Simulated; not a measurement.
## Atomic calculation, with input and output: Co (charge +0.5)

- system: Co with charge +0.5 in the configuration [Ar] 3d7.5 4s1.
- method: scalar-relativistic Kohn-Sham, SCAN, spin-unpolarised, spherical densities, finite nucleus (the in-house radial solver)

### The input
```
Z 27
configuration [Ar] 3d7.5 4s1
relativity scalar-relativistic
functional scan,scan
spin unpolarised
nucleus finite rms 3.7875 fm
c 137.035999084
```

Energies in input and log are in hartree, lengths in bohr (the nuclear radius in fm).

### Log
```
1s      1   2.0000        -280.04359828
2s      1   2.0000         -33.45319050
2p      1   6.0000         -28.59658604
3s      1   2.0000          -3.95413195
3p      1   6.0000          -2.54908337
3d      1   7.5000          -0.37211585
4s      1   1.0000          -0.30502751
Etot -1393.3966197715938
Ekin 1411.404046387157
Encl -3336.2794497230325
Eh 591.1587958791533
Exc -59.68001231487166
err 7.511550919164452e-07
it 15
```

### Slater integrals of the outer shells (hartree)

```
 integral   value
F0(4s,4s)  0.3199
F0(4s,3d)  0.4046
G2(4s,3d)  0.0529
F0(4s,3p)  0.4161
G1(4s,3p)  0.0210
F0(4s,3s)  0.4176
G0(4s,3s)  0.0148
F0(3d,3d)  0.8587
```

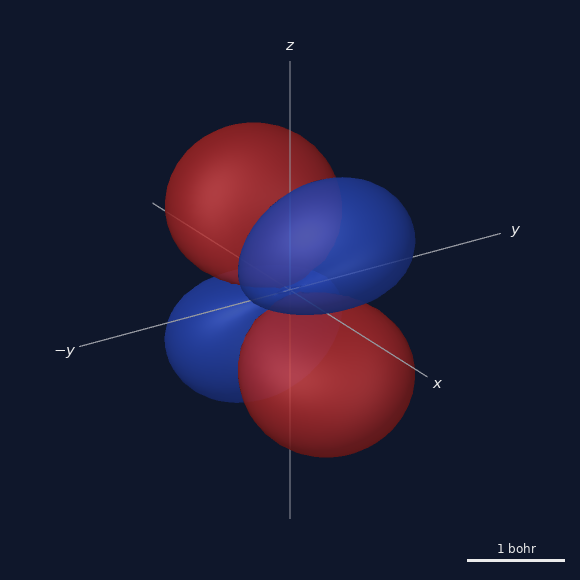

The 3d(xz) orbital. The surface of constant |ψ| that holds about 80 % of the electron is drawn, blue where ψ is positive and red where it is negative. The radial function comes from the spherical calculation and is multiplied by a real spherical harmonic; the overall sign is chosen so that the largest lobe of P(r) is positive; at the scalar-relativistic level it is the large component. It has the nodal planes xy and yz and no radial node. The maximum of P² lies at 0.677 bohr, ⟨r⟩ = 1.10 bohr, 90 % of the charge lies within 1.97 bohr, and the eigenvalue is −10.1 eV, with 7.5 electrons in the shell.

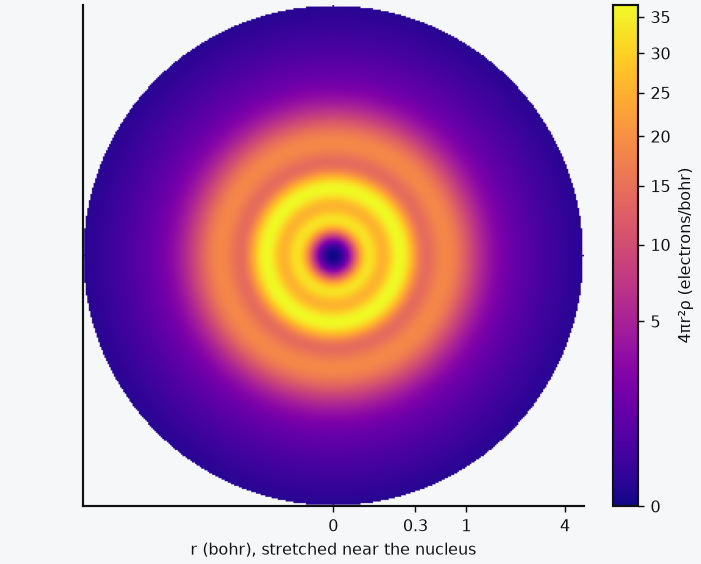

The radial density 4πr²ρ as a disc about the nucleus, with the radius drawn as r to the power 0.4. There are 3 maxima, at r = 0.0391, 0.179 and 0.664 bohr, parted by minima at 0.0850 and 0.418 bohr, inside which lie 2.1 and 10.7 electrons. The configuration has 4 principal shells, so not every shell has a maximum of its own.

### Summary

- outcome: converged
- total energy: −1393.3966 hartree
- kinetic energy: 1411.4040 hartree
- electron–nucleus energy: −3336.2794 hartree
- Hartree energy: 591.158796 hartree
- exchange–correlation energy: −59.680012 hartree
- radius at density 0.001 e/bohr³: 4.00 bohr
- SCF iterations: 15
- hardware: 1 CPU thread, shared host

The run behind this took 0.08 s (wall time) on one thread (processor not recorded).
